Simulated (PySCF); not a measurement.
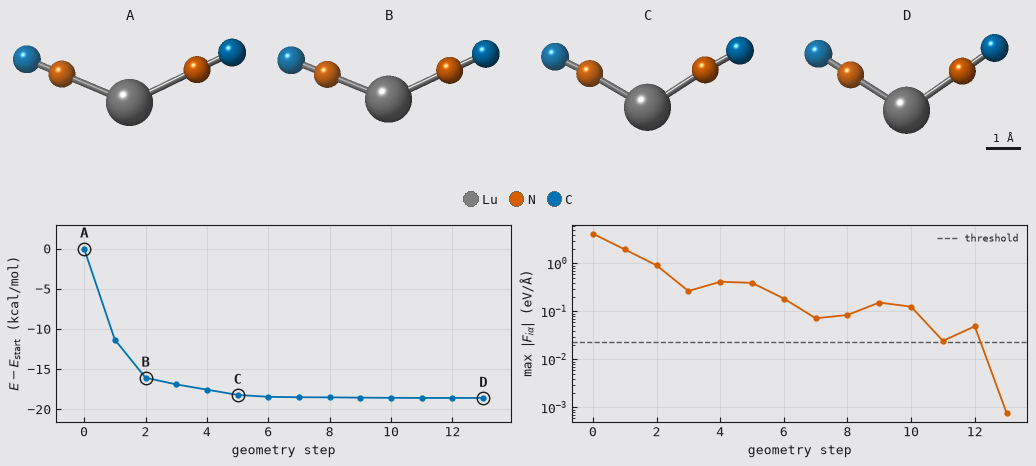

Frames of a relaxation of LuC₂N₂ (charge +1), marked on the history of the run. Style: ball-and-stick. Shown at a tilt.

Theory: RKS PBE0, Lu lcecp-1-SVP with ECP60, N def2-SVP, C def2-SVP; non-relativistic Hamiltonian with scalar-relativistic core potentials; density fitting in PySCF 2.14.0.

The input:
```
mol = gto.M(atom='''
Lu     0.00000     0.00000    -0.26382
N      2.07550    -0.00000     0.66498
C      3.15250    -0.00000     1.14708
N     -2.07550     0.00000     0.66498
C     -3.15250     0.00000     1.14708''',
    basis={'Lu': 'lcecp-1-SVP', 'N': 'def2-SVP', 'C': 'def2-SVP'},
    ecp={'Lu': 'lcecp-1-SVP'},
    charge=1, spin=0)
mf = dft.RKS(mol, xc='PBE0')
mf.grids.atom_grid = (50, 194)  # f atoms: at least (60, 302), unpruned
mf = mf.density_fit()  # Lu AutoAux, N def2-universal-JKFIT, C def2-universal-JKFIT
mf.conv_tol = 1e-08; mf.max_cycle = 55
mf.kernel(dm0)
# quasi-Newton relaxation in Cartesian coordinates to a largest gradient under 0.00045 Eh/bohr, steps kept in the point group
```

Run as
```bash
OMP_NUM_THREADS=2 python run.py
```

> What happens along the run?

After 13 geometry steps the energy has fallen by 18.6 kcal/mol. The largest force component goes from 4.2 to 0.00077 eV/Å. The largest moves after the best rigid fit, 0.47 Å, are those of C3 and C5. Largest moves by element: C 0.47 Å, N 0.36 Å, Lu 0.24 Å. Among the contacts that change: Lu1–N2 2.274 → 2.053 Å, N2–C3 1.180 → 1.197 Å. Among the angles between lasting bonds that change: N2–Lu1–N4 131.8° → 113.2°. From step 0 to 2: N atoms move most (0.20 Å), energy −16.1 kcal/mol. From step 2 to 5: Lu1 moves most (0.25 Å), energy −2.14 kcal/mol. From step 5 to 13: C atoms move most (0.16 Å), energy −0.38 kcal/mol.

```tsv
step	E − E(0), kcal/mol	largest force component, eV/Å
0	0.00	4.1658
1	-11.32	1.9568
2	-16.06	0.9127
3	-16.89	0.2665
4	-17.55	0.4151
5	-18.20	0.3942
6	-18.44	0.1856
7	-18.49	0.0720
8	-18.50	0.0844
9	-18.54	0.1534
10	-18.57	0.1255
11	-18.58	0.0244
12	-18.58	0.0490
13	-18.58	0.0008
```

Timing: the PySCF run behind this (5 atoms in its input) took 32 s on 2 threads of Arm Neoverse V2. The host was shared with other jobs.
